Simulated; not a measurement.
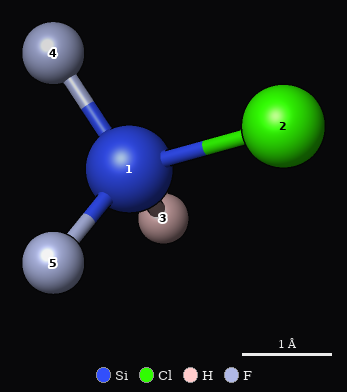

SiHClF$_{2}$, before the relaxation. Style: ball-and-stick. Shown at a tilt.

The run prepares the start of a later molecular dynamics calculation, from a guessed geometry.

The calculation used RKS BHLYP-D4/def2-SVP.

Input
```yaml
crystal:
  periodic: [false, false, false]
  atoms:
    - { symbol: Si, position_ang: [0.0, 0.0, 0.0] }
    - { symbol: Cl, position_ang: [0.0, 0.0, 2.13] }
    - { symbol: H, position_ang: [1.3768, 0.0, -0.4862] }
    - { symbol: F, position_ang: [-0.7489, 1.2974, -0.5295] }
    - { symbol: F, position_ang: [-0.7489, -1.2974, -0.5295] }
basis:
  gaussian: { orbitals: def2-SVP }
hamiltonian:
  xc: { name: BHLYP }
  dispersion: d4
relax:
  f_tol: 0.02
  max_steps: 40
```

Launched with:
```bash
dft run input.yaml --threads 1 --pin off --max-ram 2048MiB --backend cpu --events-out ev --progress --plain --runs-dir out
```

**Predict the outcome.**

Cl2 moves most after the best rigid fit: 0.081 Å. Largest moves by element: Cl 0.081 Å, Si 0.038 Å, F 0.031 Å, H 0.011 Å. Among the contacts that change: Si1–Cl2 2.130 → 2.025 Å. Bond angles that change, for instance: Cl2–Si1–H3 109.5° → 112.3°, F4–Si1–F5 109.5° → 107.3°. The energy falls by 2.60 kcal/mol in 4 geometry steps. Largest force component: 1.8 eV/Å at the start, 0.016 eV/Å at the end.

The structure at the end:

```xyz
5

Si    0.0260    0.0000    0.0281
Cl   -0.0236    0.0000    2.0528
H     1.3864    0.0000   -0.4917
F    -0.7549    1.2830   -0.5022
F    -0.7549   -1.2830   -0.5022
```

The end point in the same view:

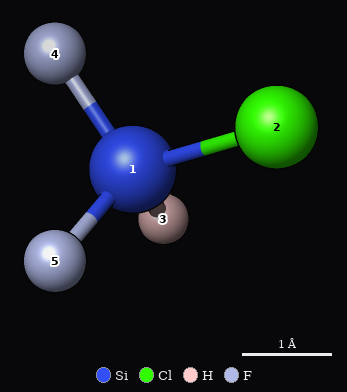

The BHLYP-D4/def2-SVP relaxation behind this (5 atoms in its input) took 14 s on one thread of Arm Neoverse V1, with a peak memory of 0.13 GiB. The host was shared with other jobs. The program was a development build.
